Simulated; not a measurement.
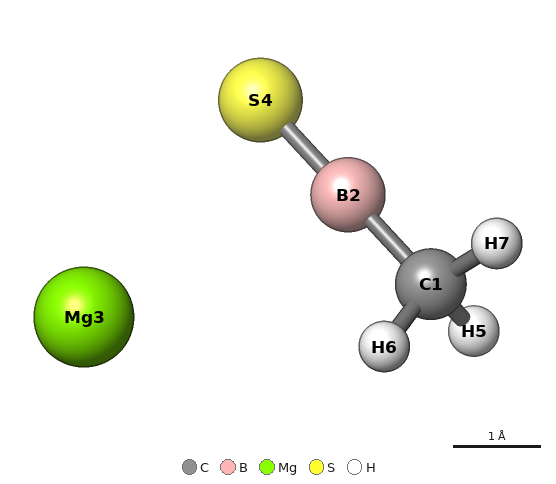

Numbered structure. The computed structure is the end point of a PBE0-D4/def2-TZVP optimisation. No frequency run is at hand to confirm it as a minimum.

List the bonds and their lengths.

```tsv
bond	length (Å)
C1–B2	1.522
C1–H5	1.093
C1–H6	1.094
C1–H7	1.093
B2–S4	1.610
```

Timing: the PBE0-D4/def2-TZVP run behind this (7 atoms in its input) took 25 s (wall time) on 2 threads of Arm Neoverse V1. The host was shared, so the time is rough. The program was a development build.
